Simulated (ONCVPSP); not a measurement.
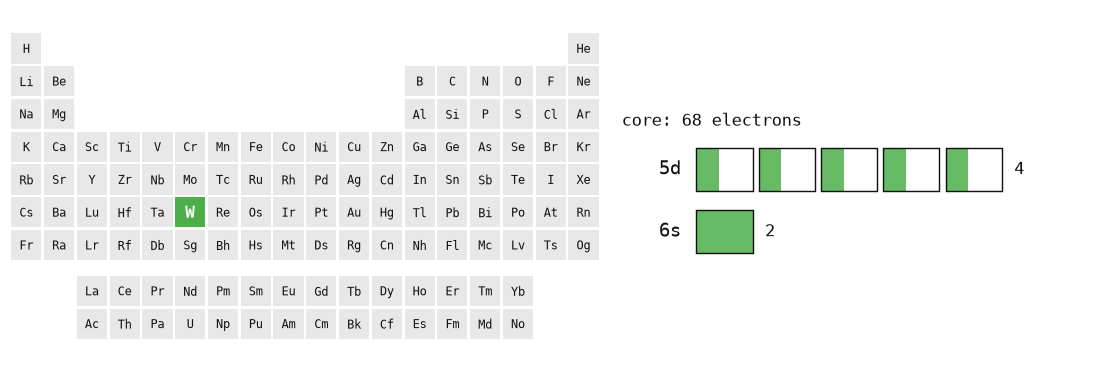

Figure 1. Left, the place of tungsten in the periodic table; right, the valence shells of the reference configuration: a box for each of the 2l + 1 orbitals, shaded by the share of the shell that is filled, with the electron count at the right.

# W: pseudopotential generation

Tungsten (W, Z = 74), core [Xe] 4f14, reference valence 5d4 6s2, valence charge 6. Level asked for: ONCV potential, PBE, scalar-relativistic, made with ONCVPSP 4.0.1.

## The input
```
# ATOM AND REFERENCE CONFIGURATION
# atsym  z   nc   nv     iexc    psfile
  W 74.00   12    2        4      upf
#
#   n    l    f
    1    0    2.00
    2    0    2.00
    2    1    6.00
    3    0    2.00
    3    1    6.00
    3    2   10.00
    4    0    2.00
    4    1    6.00
    4    2   10.00
    4    3   14.00
    5    0    2.00
    5    1    6.00
    5    2    4.00
    6    0    2.00
#
# PSEUDOPOTENTIAL AND OPTIMIZATION
# lmax
    2
#
#   l,   rc,      ep,       ncon, nbas, qcut
    0    2.75    0.00    5    8    2.80
    1    2.90    0.05    4    7    2.50
    2    2.55    0.00    3    8    7.10
#
# LOCAL POTENTIAL
# lloc, lpopt,  rc(5),   dvloc0
    4    3    1.60    4.00
#
# VANDERBILT-KLEINMAN-BYLANDER PROJECTORs
# l, nproj, debl
    0    3    1.90
    1    2    1.80
    2    1    3.10
#
# MODEL CORE CHARGE
# icmod, fcfact, rcfact
    2    0.60    1.00
#
# LOG DERIVATIVE ANALYSIS
# epsh1, epsh2, depsh
   -2.00    5.00    0.02
#
# OUTPUT GRID
# rlmax, drl
    6.00    0.01
#
# TEST CONFIGURATIONS
# ncnf
    4
# nvcnf
#   n    l    f
    2
    5    2    4.00
    6    0    1.00
#
    2
    5    2    4.00
    6    0    0.00
#
    2
    5    2    3.00
    6    0    0.00
#
    2
    5    2    4.50
    6    0    1.50
#
```

Command:
```bash
oncvpsp.x < W.dat > W.out
```

## Log (extracts)
```
ONCVPSP  (Optimized Norm-Conservinng Vanderbilt PSeudopotential)
scalar-relativistic version 4.0.1

#   n    l    f        energy (Ha)
    1    0    2.00    -2.5540165E+03
    2    0    2.00    -4.4081250E+02
    2    1    6.00    -3.8546869E+02
    3    0    2.00    -1.0152223E+02
    3    1    6.00    -8.5135760E+01
    3    2   10.00    -6.6302367E+01
    4    0    2.00    -2.0944040E+01
    4    1    6.00    -1.5570103E+01
    4    2   10.00    -8.7621447E+00
    4    3   14.00    -1.2203271E+00
    5    0    2.00    -2.9058909E+00
    5    1    6.00    -1.5876493E+00
    5    2    4.00    -1.6464925E-01
    6    0    2.00    -2.0995059E-01

Reference configufation results
  iterations    36
  all-electron total energy (Ha)   -1.61425134D+04

Begin loop to  construct optimized pseudo wave functions
and semi-local pseudopoentials for all angular momenta

   Wellstate for l =  0  n =  8
     eigenvalue =   1.6900
     asymptotic potential =   2.1900
     half-point radius =  4.8345

   Wellstate for l =  0  n =  9
     eigenvalue =   3.5900
     asymptotic potential =   4.0900
     half-point radius =  4.5081

Calculating optimized projector #   1

 for l=   0

    Fraction of norm inside rc  0.401298
    Optimizing pswf for qcut=   2.80 a_B^-1,  ecut=   3.93 Ha
    Residual kinetic energy error=  2.98D-04 Ha
 ERROR pspot:  first pseudo wave function has node,          program will stop
 ERROR pspot: try changing psp parameters for this l
```

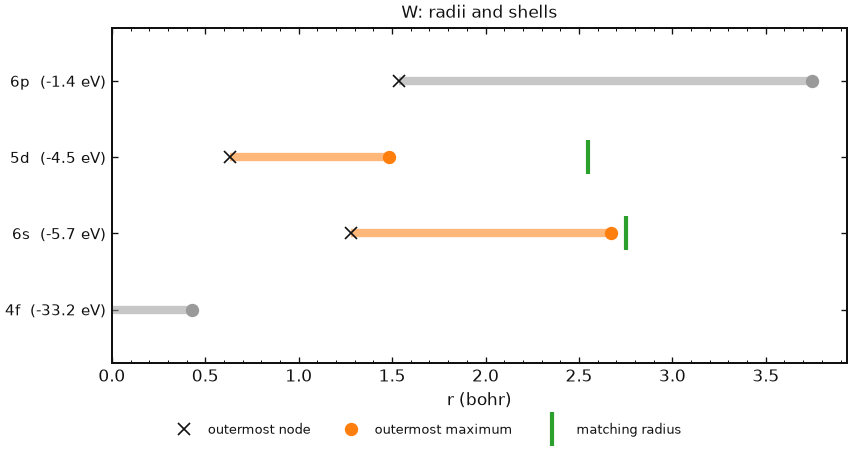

Figure 2. Outer shells of the all-electron reference atom: each bar runs from the outermost node (or the nucleus) to the outermost maximum of u(r); the tick is the radius chosen for the pseudo-wave. Shells without a tick have no pseudo-wave of their own. Levels, nodes and maxima are from ld1.x, scalar-relativistic.

- Radii against the shells: 6s: 2.75 bohr, outside the maximum; 5d: 2.55 bohr, outside the maximum.

## What the run reported

```
quantity                      value
 outcome        ended with an error
hardware  1 CPU thread, shared host
```

## Diagnosis

The generator stopped with the message “ERROR pspot: first pseudo wave function has node, program will stop”. In words: the optimised pseudo-wave of the first projector has a node, so the radial equation cannot be inverted for a potential. It was at work on the s channel when it stopped.

Run time: the ONCVPSP run behind this lasted 0.44 s of wall time on one thread (processor not recorded).
